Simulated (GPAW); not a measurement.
# Collinear magnetic orders of Fe3 Au7 Fe3 001 with GPAW, part 2 of 2

Does Fe3 Au7 Fe3 001 prefer parallel or opposed moments, or none?

GPAW 26.7.0; PBE; plane waves with GPAW's PAW setups, scalar-relativistic.

So far. Step 2 (Run 1 (ferro ++++++)): After 66 cycles the largest moment stands at 2.95 μB.

### 3. Run 2 (antiferro +++---)

Reversing part of the moments tests the sign of the couplings between them.

File order2.py:

```python
import json
import numpy as np
from ase import Atoms
from ase.parallel import paropen, parprint
from gpaw import GPAW

atoms = Atoms(['Fe', 'Fe', 'Fe', 'Au', 'Au', 'Au', 'Au', 'Au', 'Au', 'Au', 'Fe', 'Fe', 'Fe'],
    cell=[[2.883581, 0.0, 0.0],
         [0.0, 2.883581, 0.0],
         [0.0, 0.0, 33.373314]],
    scaled_positions=[[0.0, 0.0, 0.179784],
         [0.5, 0.5, 0.222307],
         [0.0, 0.0, 0.264829],
         [0.5, 0.5, 0.316649],
         [0.0, 0.0, 0.377766],
         [0.5, 0.5, 0.438883],
         [0.0, 0.0, 0.5],
         [0.5, 0.5, 0.561117],
         [0.0, 0.0, 0.622234],
         [0.5, 0.5, 0.683351],
         [0.0, 0.0, 0.735171],
         [0.5, 0.5, 0.777693],
         [0.0, 0.0, 0.820216]],
    pbc=True,
    magmoms=[2.6, 2.6, 2.6, 0.0, 0.0, 0.0, 0.0, 0.0, 0.0, 0.0, -2.6, -2.6, -2.6])
atoms.calc = GPAW(mode={'name': 'pw', 'ecut': 450},
    xc='PBE',
    kpts={'size': (20, 20, 1), 'gamma': True},
    occupations={'name': 'fermi-dirac', 'width': 0.05},
    convergence={'density': 1e-05, 'energy': 1e-05},
    maxiter=200,
    mixer={'name': 'pulay', 'beta': 0.03, 'nmaxold': 8, 'weight': 100},
    symmetry={'tolerance': 1e-4},
    txt='order2.txt')
e = atoms.get_potential_energy(force_consistent=True)
res = {'free_energy': e, 'energy_sigma0': atoms.get_potential_energy(), 'fermi_energy': atoms.calc.get_fermi_level()}
res['moments'] = atoms.get_magnetic_moments().tolist()
res['total'] = atoms.get_magnetic_moment()
parprint('site moments (muB):', np.round(res['moments'], 3))
parprint(f"total moment: {res['total']:.3f} muB")
parprint(f'free energy: {e:.6f} eV')
atoms.calc.write('order2.gpw')
with paropen('results.json', 'w') as f:
    json.dump(res, f)
```

Command:

```console
$ OMP_NUM_THREADS=1 mpirun -n 8 gpaw python order2.py > order2.log
```

Numbers of over 12 decimals in the logs are rounded to 6 here.

The log of the run:

```text
site moments (muB): [ 2.946  2.419  2.735  0.065 -0.003  0.    -0.    -0.     0.003 -0.065
 -2.735 -2.419 -2.946]
total moment: 0.000 muB
free energy: -72.640786 eV

--- order2.txt ---
Input parameters:
  mode=PW(ecut=450),
  convergence={'density': 1e-05, 'energy': 1e-05},
  kpts=MonkhorstPack(size=(20, 20, 1), gamma=True),
  maxiter=200,
  mixer=Pulay(name='pulay', nmaxold=8, beta=0.03, weight=100, sigma=0.015, g_ss=None),
  occupations=Occupations(name='fermi-dirac', width=0.05),
  symmetry=Symmetry(tolerance=0.0001),
  xc=XC(name='PBE')

Diagonalizing LCAO Hamiltonian
Converting LCAO to pw mode
   .------.
  /|      |
 * |      |
 | |      |
 | |      |
 | |      |
 | |      |
 | |      |
 | |      |
 Fe|      |
 | | Fe   |
 | |      |
 | |      |
 Fe|      |
 | | Au   |
 | |      |
 | |      |
 Au|      |
 | |      |
 | | Au   |
 | |      |
[...]
Au|      |
 | | Au   |
[...]
Au|      |
 | | Au   |
 | |      |
 | |      |
 Fe|      |
 | | Fe   |
 | |      |
 | |      |
 Fe|      |
 | |      |
 | |      |
 | |      |
 | |      |
 | .------.
 |/      /
 *------*

Atoms  # Å, Bohr magnetons
|    | symbol |        x |        y |         z |    initial magnetic moments |
|----|--------|----------|----------|-----------|-----------------------------|
|  0 |     Fe | 0.000000 | 0.000000 |  5.999988 | ( 0.0000,  0.0000,  2.6000) |
|  1 |     Fe | 1.441790 | 1.441790 |  7.419121 | ( 0.0000,  0.0000,  2.6000) |
|  2 |     Fe | 0.000000 | 0.000000 |  8.838221 | ( 0.0000,  0.0000,  2.6000) |
|  3 |     Au | 1.441790 | 1.441790 | 10.567627 | ( 0.0000,  0.0000,  0.0000) |
|  4 |     Au | 0.000000 | 0.000000 | 12.607303 | ( 0.0000,  0.0000,  0.0000) |
|  5 |     Au | 1.441790 | 1.441790 | 14.646980 | ( 0.0000,  0.0000,  0.0000) |
|  6 |     Au | 0.000000 | 0.000000 | 16.686657 | ( 0.0000,  0.0000,  0.0000) |
|  7 |     Au | 1.441790 | 1.441790 | 18.726334 | ( 0.0000,  0.0000,  0.0000) |
|  8 |     Au | 0.000000 | 0.000000 | 20.766011 | ( 0.0000,  0.0000,  0.0000) |
|  9 |     Au | 1.441790 | 1.441790 | 22.805687 | ( 0.0000,  0.0000,  0.0000) |
| 10 |     Fe | 0.000000 | 0.000000 | 24.535093 | ( 0.0000,  0.0000, -2.6000) |
| 11 |     Fe | 1.441790 | 1.441790 | 25.954193 | ( 0.0000,  0.0000, -2.6000) |
| 12 |     Fe | 0.000000 | 0.000000 | 27.373326 | ( 0.0000,  0.0000, -2.6000) |

Unit cell  # Å
| periodic |        x |        y |         z |   lengths |    angles |
|----------|----------|----------|-----------|-----------|-----------|
|      yes | 2.883581 | 0.000000 |  0.000000 |  2.883581 | 90.000000 |
|      yes | 0.000000 | 2.883581 |  0.000000 |  2.883581 | 90.000000 |
|      yes | 0.000000 | 0.000000 | 33.373314 | 33.373314 | 90.000000 |

Number of symmetries: 8

BZ-sampling:
  Number of BZ points: 400
  Number of IBZ points: 66

  Monkhorst-Pack size: [20, 20, 1]
  Monkhorst-Pack shift: [0.025, 0.025, 0.0]

Plane wave coefficients: 6073
Cutoff: 450.000000 eV

Spin-components: 2 (collinear spins)
Bands:           79
Projectors:      78
Spin-degeneracy: 1
Datatype:        complex128

Parallelization:
  kpt:    8
  domain: 1
  band:   1

Density:
  Valence electrons: 125.0
  Components: 2
  Grid points: [ 15  15 168]
  Charge: 0.0  # |e|

Potential:
  Grid points: [ 15  15 168]

[... setups left out ...]
Reference energy: -3823904.625365  # eV

eigensolver:
  PPCG
  Converge bands: occupied
  niter=2

density mixing:
  Pulay-Mixer
  Linear mixing parameters: 0.03
  Old densities: 8
  Fourier metric: weight=100, sigma=0.015

occupation numbers:
  Fermi-Dirac:
    width: 0.0500  # eV

poisson solver:
  ecut: 3600.000000  # eV

xc functional:
  name: PBE with 2 nearest neighbor stencil

convergence criteria:
- Maximum integral of absolute [dens]ity change: 1e-05 electrons / valence electron
- Maximum [total energy] change in last 3 cyles: 1e-05 eV / valence electron
- Maximum integral of absolute [eigenst]ate change: 4e-08 eV^2 / valence electron
maximum number of iterations: 200

SCF iterations
|iter     |      energy | eigst |  dens |  magmom |
|---------|-------------|-------|-------|---------|
|iter:   1|       0s | -167.624107 | +0.26 |       |  +0.0000|
|iter:   2|      13s | -544.626880 | +2.09 | -0.31 |  +0.0000|
|iter:   3|      25s | -165.823294 | +1.32 | -0.27 |  -0.0000|
|iter:   4|      38s |  -74.589086 | +0.95 | -0.51 |  +0.0000|
|iter:   5|      51s |  -83.291499 | -0.10 | -0.91 |  +0.0000|
|iter:   6|      63s |  -87.933985 | -0.62 | -0.90 |  +0.0000|
|iter:   7|      76s |  -76.965514 | -0.48 | -0.87 |  -0.0000|
|iter:   8|      89s |  -85.354410 | -1.06 | -0.95 |  -0.0000|
|iter:   9|     101s |  -84.507745 | -1.40 | -0.68 |  -0.0000|
|iter:  10|     114s |  -78.712524 | -1.57 | -0.70 |  +0.0000|
[... 50 iterations left out ...]
|iter:  61|     688s |  -72.602426c| -8.49c| -4.57 |  -0.0000|
|iter:  62|     694s |  -72.602427c| -8.56c| -4.64 |  -0.0000|
|iter:  63|     700s |  -72.602426c| -8.68c| -4.74 |  -0.0000|
|iter:  64|     706s |  -72.602427c| -8.61c| -4.82 |  -0.0000|
|iter:  65|     712s |  -72.602427c| -8.90c| -4.87 |  -0.0000|
|iter:  66|     718s |  -72.602426c| -9.09c| -4.88 |  -0.0000|
|iter:  67|     724s |  -72.602427c| -9.24c| -4.89 |  -0.0000|
|iter:  68|     730s |  -72.602427c| -9.03c| -4.92 |  -0.0000|
|iter:  69|     736s |  -72.602427c| -8.94c| -5.00 |  -0.0000|
|iter:  70|     742s |  -72.602427c| -9.10c| -5.05c|  +0.0000|

Converged in 70 steps
Energy contributions relative to reference atoms: (reference = -3823904.625365)

Energy contributions:
  Kinetic:          24.072470
  Coulomb:         -22.300546
  Zero:              1.820534
  External:          0.000000
  Xc:              -76.156525
  Entropy:          -0.076718
  Spinorbit:         0.000000
  ----------------------------
  Free energy:     -72.640786
  Extrapolated:    -72.602427

dipole moment: (-57.620858, -57.620858, -0.001630)  # |e|*Ang

Total magnetic moment: (0.000000, 0.000000, 0.000001)

Local magnetic moments
|        x |        y |         z |
|----------|----------|-----------|
| 0.000000 | 0.000000 |  2.946205 |  # Fe   0
| 0.000000 | 0.000000 |  2.418745 |  # Fe   1
| 0.000000 | 0.000000 |  2.735353 |  # Fe   2
| 0.000000 | 0.000000 |  0.064804 |  # Au   3
| 0.000000 | 0.000000 | -0.003212 |  # Au   4
| 0.000000 | 0.000000 |  0.000003 |  # Au   5
| 0.000000 | 0.000000 | -0.000000 |  # Au   6
| 0.000000 | 0.000000 | -0.000003 |  # Au   7
| 0.000000 | 0.000000 |  0.003212 |  # Au   8
| 0.000000 | 0.000000 | -0.064804 |  # Au   9
| 0.000000 | 0.000000 | -2.735353 |  # Fe  10
| 0.000000 | 0.000000 | -2.418746 |  # Fe  11
| 0.000000 | 0.000000 | -2.946204 |  # Fe  12

Fermi level: 5.771
Eigenvalues  # (at kpt = [-0.000, -0.000, 0.000])
| band index |      eig [eV] | occ [0-1] |      eig [eV] | occ [0-1] |
|------------|---------------|-----------|---------------|-----------|
|          0 |        -4.075 |     1.000 |        -4.075 |     1.000 |
|        ... |               |           |               |           |
|         57 |         4.249 |     1.000 |         4.249 |     1.000 |
|         58 |         4.867 |     1.000 |         4.867 |     1.000 |
|         59 |         4.867 |     1.000 |         4.867 |     1.000 |
|         60 |         4.990 |     1.000 |         4.990 |     1.000 |
|         61 |         5.124 |     1.000 |         5.124 |     1.000 |
|         62 |         5.142 |     1.000 |         5.142 |     1.000 |
|         63 |         5.571 |     0.982 |         5.571 |     0.982 |
|         64 |         5.571 |     0.982 |         5.571 |     0.982 |
|         65 |         5.855 |     0.156 |         5.855 |     0.156 |
|         66 |         6.022 |     0.007 |         6.022 |     0.007 |
|         67 |         6.118 |     0.001 |         6.118 |     0.001 |
|         68 |         6.118 |     0.001 |         6.118 |     0.001 |
|         69 |         6.211 |     0.000 |         6.211 |     0.000 |
|         70 |         6.757 |     0.000 |         6.757 |     0.000 |
|         71 |         6.808 |     0.000 |         6.808 |     0.000 |
|         72 |         6.824 |     0.000 |         6.824 |     0.000 |
|        ... |               |           |               |           |
|         78 |         9.499 |     0.000 |         9.499 |     0.000 |

No gap
No difference between direct/indirect transitions
```

Elapsed: 13 min, on 8 MPI ranks of Arm Neoverse V2, shared host; peak memory 3.2 GiB; 1.7 h of CPU time.

Spin moment in the augmentation sphere by atom:

```csv
atom,spin moment in the augmentation sphere (μB)
Fe1,2.95
Fe2,2.42
Fe3,2.74
Au4,0.06
Au5,0.00
Au6,0.00
Au7,0.00
Au8,0.00
Au9,0.00
Au10,-0.06
Fe11,-2.74
Fe12,-2.42
Fe13,-2.95
```

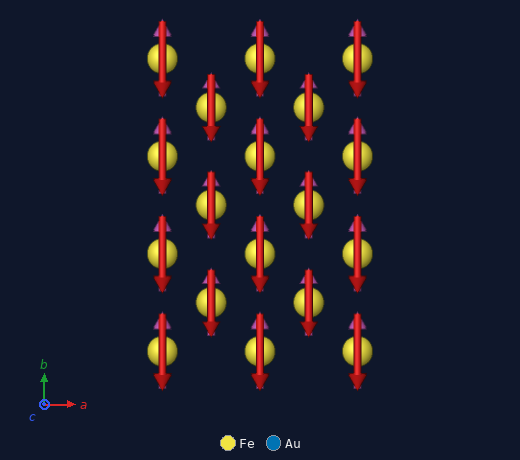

Spin moment in the augmentation sphere as arrows, the longest 2.95 μB. Up and down stand for the sign. Arrows give size and sign along the axis of quantisation, drawn up and down the page. The two directions have two colours. 2×3×1 cells are drawn. Some periodic images of atoms are drawn too.

Numbers from this step:

- magnetization: 0 μB
- final state: antiferromagnetic

It lies level with the first start, and its largest moment is 2.95 μB against 2.95 μB.

### 4. Ranking

These are free energies at a smearing of 0.05 eV, so its entropy term is in the differences. They are divided by the number of seeded atoms, so that cells of unlike size compare.

Orders:

```csv
start,final state,typed order kept,energy over the lowest (meV a seeded atom),largest site moment (μB),net moment (μB a primitive cell),mesh matched,CPU time (s)
ferro ++++++,ferromagnetic,yes,0,2.945,16.63,yes,6921
antiferro +++---,antiferromagnetic,yes,0.01778,2.946,0,yes,6103
```

### 5. What came out

```json
{
 "lowest state found": "ferromagnetic (typed ferro ++++++)",
 "largest site moment": "2.95 μB",
 "next state": "antiferromagnetic, 0.0178 meV a seeded atom higher"
}
```

**Reading.** The lowest state found is ferromagnetic, reached from the start ferro ++++++, with moments up to 2.95 μB. The two lowest states lie so close that the mesh, the functional or spin–orbit coupling could swap them. Only 2 starts are shown; other collinear patterns, canted and longer-period orders are not.

[Logs and program files are shortened in this print: banners, set-up blocks, solver, clock and traceback lines can be left out without a mark of their own.]

[Logs are printed without paths, hosts, clocks, repeated set-up lines and the standing remarks that a program may print on its own settings, such as how far it seeks lower states.]

[Hosts, paths, dates, database ids (printed as entryN), source tags and the programs' standing remarks are cut or masked in the printed files.]

[Where a cell is said to come from a database of computed structures, the database is the Materials Project.]
